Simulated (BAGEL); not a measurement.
**ZnNH2Br (SMILES [NH2][Zn][Br]) at HF/6-31G(d) (density fitting with qzvpp-jkfit, spherical functions)**

Aim: the vertical singlet–triplet gap of ZnNH2Br at HF/6-31G* (density fitting with qzvpp-jkfit, spherical functions), from 2 runs. 

Program for the calculation: BAGEL 1.2.2.

3 further runs of the same task are left out: 2 that didn't finish, 1 set aside as unsound or not needed. Runs told in other sessions of the task aren't counted.

## 1. Starting point

The species is ZnNH2Br (5 atoms), meant as a singlet with charge 0. SMILES: `[NH2][Zn][Br]`. Geometry: relaxed at PBE0-D4/def2-TZVP.

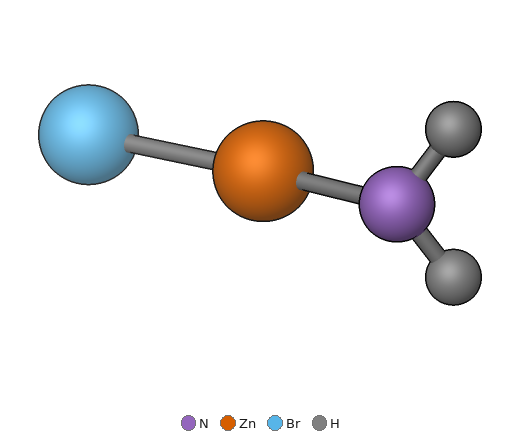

Viewed from a chosen angle; nitrogen purple, zinc orange, bromine blue, hydrogen grey.

## 2. A single-point energy at HF/6-31G(d) (density fitting with qzvpp-jkfit, spherical functions)

Input file input.json:

```json
{ "bagel" : [

{
  "title" : "molecule",
  "basis" : "6-31gs.json",
  "df_basis" : "qzvpp-jkfit",
  "angstrom" : "true",
  "geometry" : [
    { "atom" : "N", "xyz" : [      -0.462700,       0.756700,      -0.440200 ] },
    { "atom" : "Zn", "xyz" : [       0.584500,      -0.546700,       0.267700 ] },
    { "atom" : "Br", "xyz" : [       2.013800,      -2.059600,       1.070700 ] },
    { "atom" : "H", "xyz" : [      -1.104000,       0.461700,      -1.164200 ] },
    { "atom" : "H", "xyz" : [      -0.981800,       1.314200,       0.224600 ] }
  ]
},

{ "title" : "hf" },

{ "title" : "print", "file" : "orbitals.molden", "orbitals" : "true" }

]}
```

The basis set 6-31G* is read from a file made from the Basis Set Exchange's data (not shown).

Launch:

```sh
$ BAGEL_NUM_THREADS=1 BAGEL input.json > input.out
```

The program printed:

```text
* using 1 threads per process

  ===============================================================
  ===============================================================

  *** Geometry ***

  { "atom" : "N", "xyz" : [     -0.874376,      1.429956,     -0.831857 ] },
  { "atom" : "Zn", "xyz" : [      1.104545,     -1.033113,      0.505880 ] },
  { "atom" : "Br", "xyz" : [      3.805530,     -3.892080,      2.023330 ] },
  { "atom" : "H", "xyz" : [     -2.086258,      0.872487,     -2.200019 ] },
  { "atom" : "H", "xyz" : [     -1.855333,      2.483478,      0.424432 ] },

  Number of auxiliary basis functions:      643

  Since a DF basis is specified, we compute 2- and 3-index integrals:
    o Being stored without compression. Storage requirement is 0.036 GB

  Number of basis functions:       84
  Number of electrons      :       74

    * METHOD: MOLECULE                             0.57

  *** RHF ***

  === Nuclear Repulsion ===
   371.1148309974

      * DIIS with orbital gradients will be used.

  === RHF iteration (6-31gs.json) ===
      0      -4405.10796185          0.01716142           0.19
      1      -4405.20833108          0.01133529           0.18
      2      -4405.27216058          0.00095419           0.18
      3      -4405.27295634          0.00037717           0.18
      4      -4405.27304786          0.00010775           0.18
      5      -4405.27305902          0.00003525           0.18
      6      -4405.27306050          0.00001633           0.18
      7      -4405.27306080          0.00000331           0.18
      8      -4405.27306082          0.00000106           0.18
      9      -4405.27306083          0.00000049           0.19
     10      -4405.27306083          0.00000025           0.18
     11      -4405.27306083          0.00000010           0.18
     12      -4405.27306083          0.00000004           0.18
     13      -4405.27306083          0.00000001           0.17
     14      -4405.27306083          0.00000000           0.18
    * SCF iteration converged.

    * Permanent dipole moment:
           (    0.998913,    -0.373073,     0.141256) a.u.

    * METHOD: HF                                   3.16

    * METHOD: PRINT                                0.02

  ===============================================================
```

It took 3.9 s on 1 thread of Arm Neoverse V1, shared host; peak memory 0.17 GiB.

## 3. The triplet

input.json: that of step 2 with these lines changed.

```diff
@@ -6,3 +6,3 @@
   "df_basis" : "qzvpp-jkfit",
-  "angstrom" : "true",
+  "angstrom" : true,
   "geometry" : [
@@ -16,5 +16,5 @@
 
-{ "title" : "hf" },
+{ "title" : "uhf", "nopen" : 2 },
 
-{ "title" : "print", "file" : "orbitals.molden", "orbitals" : "true" }
+{ "title" : "print", "file" : "orbitals.molden", "orbitals" : true }
```

The basis set 6-31G* is read from a file made from the Basis Set Exchange's data (not shown).

Launch:

```sh
$ BAGEL_NUM_THREADS=1 BAGEL input.json > input.out
```

The program printed:

```text
* using 1 threads per process

  ===============================================================
  ===============================================================

  *** Geometry ***

  { "atom" : "N", "xyz" : [     -0.874376,      1.429956,     -0.831857 ] },
  { "atom" : "Zn", "xyz" : [      1.104545,     -1.033113,      0.505880 ] },
  { "atom" : "Br", "xyz" : [      3.805530,     -3.892080,      2.023330 ] },
  { "atom" : "H", "xyz" : [     -2.086258,      0.872487,     -2.200019 ] },
  { "atom" : "H", "xyz" : [     -1.855333,      2.483478,      0.424432 ] },

  Number of auxiliary basis functions:      643

  Since a DF basis is specified, we compute 2- and 3-index integrals:
    o Being stored without compression. Storage requirement is 0.036 GB

  Number of basis functions:       84
  Number of electrons      :       74

    * METHOD: MOLECULE                             0.56

  *** Open-shell HF ***

  === Nuclear Repulsion ===
   371.1148309974

      * DIIS with orbital gradients will be used.

  === UHF iteration (6-31gs.json) ===
      0      -4404.89860367          0.02999539           0.38
      1      -4404.96293190          0.02855218           0.35
      2      -4405.00231482          0.02235890           0.36
      3      -4405.10801487          0.00423964           0.36
      4      -4405.12398571          0.00217244           0.37
      5      -4405.13164657          0.00115711           0.38
      6      -4405.13290766          0.00042856           0.39
      7      -4405.13353614          0.00023368           0.39
      8      -4405.13367678          0.00017273           0.38
      9      -4405.13382378          0.00009321           0.37
     10      -4405.13386379          0.00006106           0.37
     11      -4405.13387829          0.00003553           0.37
     12      -4405.13388349          0.00002101           0.37
     13      -4405.13388469          0.00001334           0.36
     14      -4405.13388499          0.00000753           0.37
     15      -4405.13388508          0.00000476           0.37
     16      -4405.13388513          0.00000252           0.37
     17      -4405.13388514          0.00000123           0.36
     18      -4405.13388515          0.00000062           0.36
     19      -4405.13388515          0.00000031           0.36
     20      -4405.13388515          0.00000017           0.37
     21      -4405.13388515          0.00000010           0.37
     22      -4405.13388515          0.00000006           0.37
     23      -4405.13388515          0.00000004           0.39
     24      -4405.13388515          0.00000002           0.39
     25      -4405.13388515          0.00000001           0.37
     26      -4405.13388515          0.00000001           0.38
    * SCF iteration converged.

    * S^2 (UHF) is 2.0115

    * Permanent dipole moment:
           (    1.262239,    -2.216199,     1.249056) a.u.

    * METHOD: UHF                                 10.48

    * METHOD: PRINT                                0.02

  ===============================================================
```

Wall time 11 s (1 thread of Arm Neoverse V1, shared host); peak memory 0.17 GiB.

## 4. Results

Level: HF/6-31G* (density fitting with qzvpp-jkfit, spherical functions).

```
                                        quantity           value
                           singlet: total energy  -4405.27306 Eh
                          singlet: dipole moment          2.73 D
                            singlet: HOMO energy       -10.47 eV
                            singlet: LUMO energy         1.79 eV
                          singlet: HOMO–LUMO gap        12.27 eV
                           triplet: total energy  -4405.13389 Eh
                          triplet: dipole moment          7.22 D
                                   triplet: ⟨S²⟩           2.011
vertical energy of the triplet above the singlet        3.787 eV
```

What this shows: At this shape the triplet lies 3.79 eV (365 kJ/mol) above the singlet.
